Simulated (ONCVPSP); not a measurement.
# Run report: K, pseudopotential generation

System: potassium (K, Z = 19), core [Ar], reference valence 4s1, valence charge 1.
Method: ONCV potential, PBE, scalar-relativistic, made with ONCVPSP 4.0.1.

Input file:
```
# ATOM AND REFERENCE CONFIGURATION
# atsym  z   nc   nv     iexc    psfile
  K 19.00    5    1        4      upf
#
#   n    l    f
    1    0    2.00
    2    0    2.00
    2    1    6.00
    3    0    2.00
    3    1    6.00
    4    0    1.00
#
# PSEUDOPOTENTIAL AND OPTIMIZATION
# lmax
    3
#
#   l,   rc,      ep,       ncon, nbas, qcut
    0    3.35    0.00    4    6    2.00
    1    3.50    0.04    4    9    1.90
    2    2.60    0.09    4    8    3.10
    3    3.25    0.33    4    7    4.00
#
# LOCAL POTENTIAL
# lloc, lpopt,  rc(5),   dvloc0
    4    1    2.55    2.00
#
# VANDERBILT-KLEINMAN-BYLANDER PROJECTORs
# l, nproj, debl
    0    2    2.20
    1    2    4.00
    2    2    0.50
    3    2    0.70
#
# MODEL CORE CHARGE
# icmod, fcfact, rcfact
    3    2.75    1.45
#
# LOG DERIVATIVE ANALYSIS
# epsh1, epsh2, depsh
   -2.00    5.00    0.02
#
# OUTPUT GRID
# rlmax, drl
    6.00    0.01
#
# TEST CONFIGURATIONS
# ncnf
    2
# nvcnf
#   n    l    f
    1
    4    0    0.50
#
    2
    4    0    0.00
    4    1    1.00
#
```

Run as:
```bash
oncvpsp.x < K.dat > K.out
```

The program's output (extracts):
```
ONCVPSP  (Optimized Norm-Conservinng Vanderbilt PSeudopotential)
scalar-relativistic version 4.0.1

ONCVPSP  (Optimized Norm-Conservinng Vanderbilt PSeudopotential)
scalar-relativistic version 4.0.1 03/01/2019

While it is not required under the terms of the GNU GPL, it is
suggested that you cite D. R. Hamann, Phys. Rev. B 88, 085117 (2013)
in any publication utilizing these pseudopotentials.

test_data: must have ncon+3 <= nbas <= ncon+5, l=   0
 for nproj=2
ERROR: test_data found   1 ERROR; stopping
```

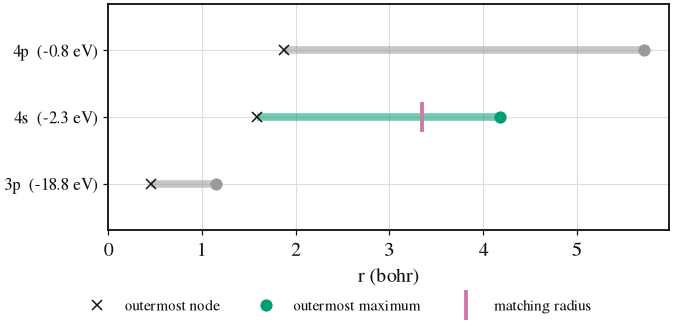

**Figure 1.** Outer shells of the all-electron reference atom: each bar runs from the outermost node (or the nucleus) to the outermost maximum of u(r); the tick is the radius chosen for the pseudo-wave. Shells without a tick have no pseudo-wave of their own. Levels, nodes and maxima are from ld1.x, scalar-relativistic.

- Radii against the shells: 4s: 3.35 bohr, between node and maximum.

What the run reported:

```tsv
quantity	value
outcome	refused by the program
hardware	1 CPU thread, shared host
```

What went wrong:

The generator stopped with the message “test_data: must have ncon+3 <= nbas <= ncon+5, l= 0”. In words: the input breaks a rule of the program on the basis size: nbas must lie between ncon + 3 and ncon + 5.

The ONCVPSP run behind this lasted 0.01 s of wall time on one thread (processor not recorded).
